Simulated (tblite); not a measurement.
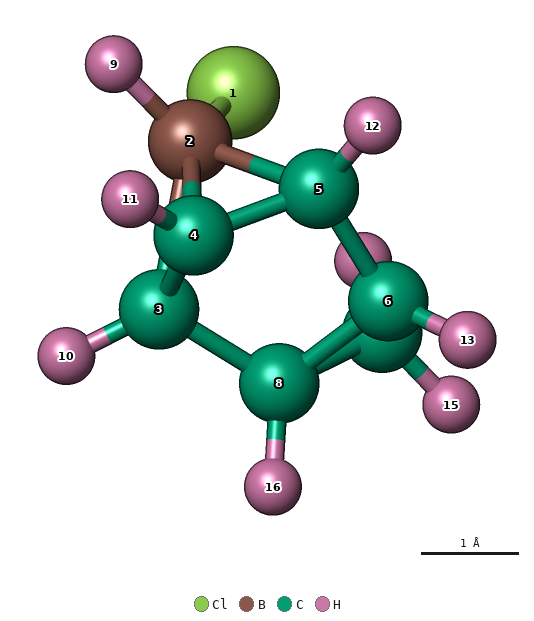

The structure as given in the input (ball-and-stick view, seen at a tilt; atoms are numbered from 1 in the order of the input).

Saddle-point search, with input and output: C$_{6}$H$_{8}$BCl

The run: saddle-point search of C$_{6}$H$_{8}$BCl. Method and program: GFN2-xTB saddle search (eigenvector following) and harmonic vibrations, gas phase (tblite 0.8.0).

**Input file**
```
{"job": {"xc": "GFN2-xTB", "basis": "xTB", "kind": "saddle"}, "charge": 0, "multiplicity": 1}
Cl     1.545217     1.596091     1.354514
B      1.268638    -0.125747     0.878627
C     -0.411011    -0.746962     0.961471
C      0.478384    -1.450393     0.096407
C      0.866771    -0.446854    -0.839255
C     -0.394660     0.328993    -1.164972
C     -0.898287     1.504069    -0.382595
C     -1.266471     0.121807     0.061426
H      2.138486    -0.745822     1.396781
H     -0.866762    -1.214609     1.820906
H      0.969805    -2.390134     0.288024
H      1.577068    -0.640199    -1.629157
H     -0.751610     0.198587    -2.179399
H     -0.243748     2.132838     0.185671
H     -1.703164     2.048235    -0.860258
H     -2.308657    -0.169901     0.011810
```

The first line tells a small driver script what to run in tblite; the rest is the geometry in Å.

Hardware: 1 CPU thread, shared host.

Command:
```bash
OMP_NUM_THREADS=1 python <driver script> task.json out
```

**What the program printed**
```
step      E/eV     max force
  0    -615.87173   0.0218
  1    -615.87189   0.0000
lowest wavenumbers (cm-1): -353.8 140.7 219.3 327.3 395.5 435.2
```

**Trajectory as extended XYZ (Å, eV, eV/Å), 2 frames, from step=0 to step=1**
```
16
Properties=species:S:1:pos:R:3:forces:R:3 step=0 energy=-615.87173
Cl    1.5452    1.5961    1.3545    0.0070   0.0030   0.0060
B     1.2686   -0.1257    0.8786   -0.0020   0.0050   0.0110
C    -0.4110   -0.7470    0.9615    0.0060  -0.0120   0.0020
C     0.4784   -1.4504    0.0964    0.0060  -0.0040  -0.0080
C     0.8668   -0.4469   -0.8393   -0.0170  -0.0080  -0.0110
C    -0.3947    0.3290   -1.1650   -0.0110  -0.0170   0.0040
C    -0.8983    1.5041   -0.3826    0.0140   0.0030  -0.0130
C    -1.2665    0.1218    0.0614    0.0050  -0.0050   0.0040
H     2.1385   -0.7458    1.3968    0.0010   0.0100  -0.0030
H    -0.8668   -1.2146    1.8209   -0.0110   0.0040   0.0010
H     0.9698   -2.3901    0.2880   -0.0030   0.0040  -0.0010
H     1.5771   -0.6402   -1.6292   -0.0070   0.0110   0.0050
H    -0.7516    0.1986   -2.1794    0.0000   0.0020   0.0000
H    -0.2437    2.1328    0.1857    0.0030   0.0020   0.0130
H    -1.7032    2.0482   -0.8603    0.0030   0.0070  -0.0080
H    -2.3087   -0.1699    0.0118    0.0060  -0.0060  -0.0010
16
Properties=species:S:1:pos:R:3:forces:R:3 step=1 energy=-615.87189
Cl    1.5433    1.5967    1.3609    0.0000   0.0000   0.0000
B     1.2682   -0.1242    0.8782    0.0000   0.0000   0.0000
C    -0.4116   -0.7482    0.9614    0.0000   0.0000   0.0000
C     0.4787   -1.4506    0.0968    0.0000   0.0000   0.0000
C     0.8652   -0.4471   -0.8398    0.0000   0.0000   0.0000
C    -0.3967    0.3267   -1.1657    0.0000   0.0000   0.0000
C    -0.8962    1.5034   -0.3839    0.0000   0.0000   0.0000
C    -1.2666    0.1214    0.0616    0.0000   0.0000   0.0000
H     2.1408   -0.7426    1.3933    0.0000   0.0000   0.0000
H    -0.8694   -1.2146    1.8205    0.0000   0.0000   0.0000
H     0.9710   -2.3896    0.2887    0.0000   0.0000   0.0000
H     1.5760   -0.6378   -1.6294    0.0000   0.0000   0.0000
H    -0.7545    0.1965   -2.1798    0.0000   0.0000   0.0000
H    -0.2402    2.1296    0.1858    0.0000   0.0000   0.0000
H    -1.6992    2.0506   -0.8616    0.0000   0.0000   0.0000
H    -2.3088   -0.1701    0.0128    0.0000   0.0000   0.0000
```

**Summary**

- outcome: converged
- total energy: −615.8719 eV
- point group: Cs
- wall time: 2.7 s
- peak memory: 0.2 GiB

Hardware: one thread of Arm Neoverse V1. The machine was shared with other jobs.
